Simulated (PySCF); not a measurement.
## Electronic structure of BFH₆O₄Si₂ in real space

The calculation's input:

```
{"job": {"kind": "nmr", "xc": "PBE0", "basis": "pcSseg-1"}, "charge": 0, "multiplicity": 1}
Si    -0.560784     1.031415    -0.375920
Si    -1.846190    -0.269077     1.064010
O     -1.387373     1.253487    -1.781309
O      0.953690     0.438237    -0.728715
B      1.656495    -0.594777    -0.172928
O      1.068440    -1.350371     0.798396
O      2.921843    -0.882141    -0.581633
F     -0.278394     2.484463     0.294823
H     -3.207832     0.345985     1.140747
H     -1.973586    -1.659944     0.541366
H     -1.244389    -0.272310     2.428031
H     -0.972430     1.785371    -2.468197
H      1.642632    -2.052734     1.118696
H      3.221131    -0.272378    -1.263105
```

Run with:

```sh
OMP_NUM_THREADS=1 python cluster_run.py task.json out
```

Geometry: PBE0-D3(BJ)/def2-SVP.

Theory: PBE0/pcSseg-1, SCF density, gas phase, non-relativistic (PySCF).

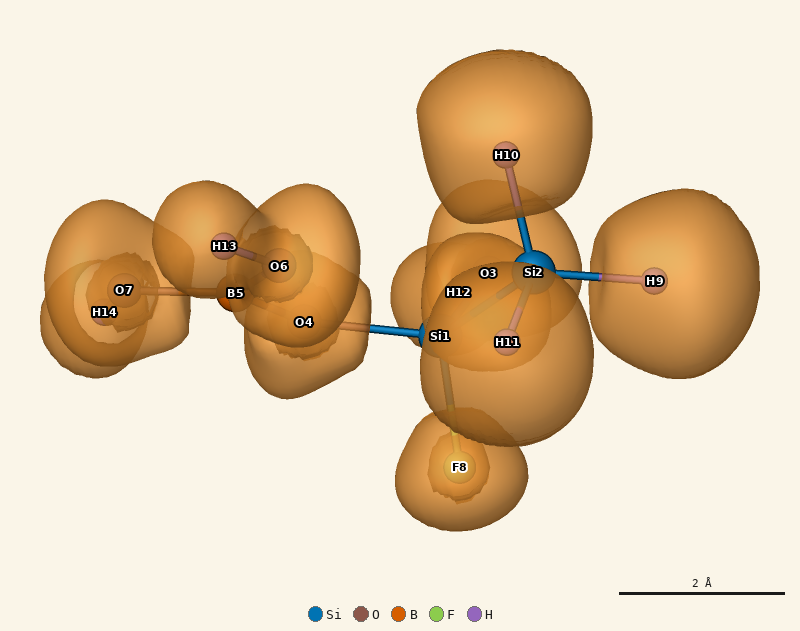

Figure 1. Isosurface of the ELF at 0.75 (orange), seen from one side. Core shells and regions of very low density are left out.

Question: What do the ELF domains correspond to?

Answer: At this value the surface marks out one region between bonded Si–Si atoms (shared pairs), three regions around hydrogen nuclei, one region on O in which the atom's valence shell and bonds are merged, one region wrapped around F (its lone pairs, merged into a ring or cap) and three joined regions spread over several atoms (H, O), in which their bonds and any lone pairs are merged. Along the contacts the grid gives the following. B–O (1.36 Å): the ELF peaks at about 0.90 between the atoms; a short, strongly polar bond. Si–F (1.63 Å): the ELF peaks at about 0.85 in the valence shell of F, 0.5 Å from its nucleus, and is about 0.55 at the midpoint.

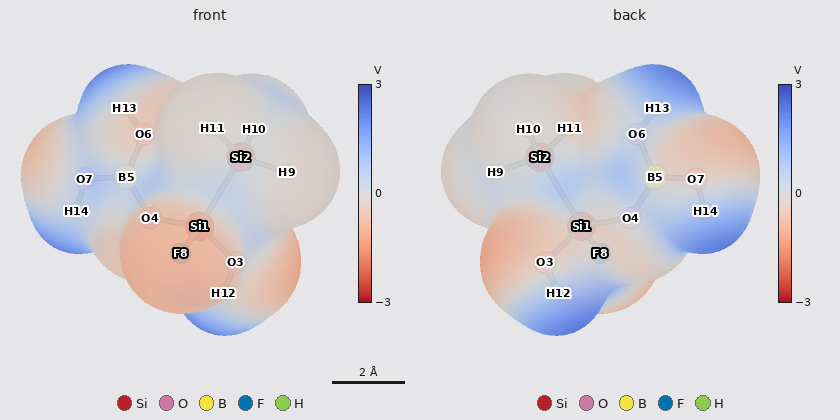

Figure 2. The molecular electrostatic potential painted on the density surface at 0.001 e/bohr³, seen from the front and from behind; the colour scale runs from red (negative) to blue (positive).

Question: Describe the electrostatic potential map.

Answer: The most negative region (about −1.1 V) lies over O3, the most positive (about +2.1 V) over H12, H13 and H14. O3 is a likely acceptor of a hydrogen bond.

Question: How polar is the molecule by this calculation?

Answer: Its dipole moment is 2.31 D.

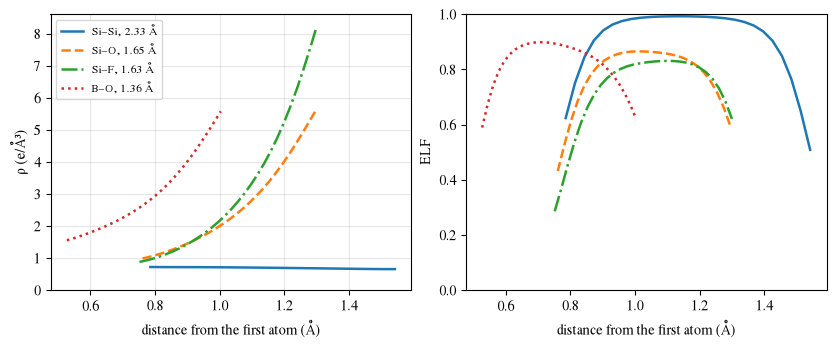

Figure 3. Electron density and electron localisation function along straight lines between neighbouring atoms. The curves leave out the atomic cores.

Question: What can be read from the curves?

Answer: Si–Si (2.33 Å): ρ is about 0.7 e/Å³ halfway; the ELF peaks at about 1 between the atoms, as expected for a shared electron pair.
Si–O (1.65 Å): ρ is about 1.2 e/Å³ halfway; the ELF peaks at about 0.85 between the atoms (a shared but strongly polarised pair).
Si–F (1.63 Å): the density is about 1 e/Å³ at the midpoint; the ELF peaks at about 0.85 in the valence shell of F, 0.5 Å from its nucleus, and is about 0.55 at the midpoint.
B–O (1.36 Å): the density is about 2.2 e/Å³ at the midpoint; the ELF peaks at about 0.90 between the atoms (a short, strongly polar bond).

Timing: the PBE0/pcSseg-1 NMR shielding run behind this (14 atoms in its input) took 30 s on one thread of Arm Neoverse V2, with a peak memory of 0.93 GiB. The host was shared with other jobs.
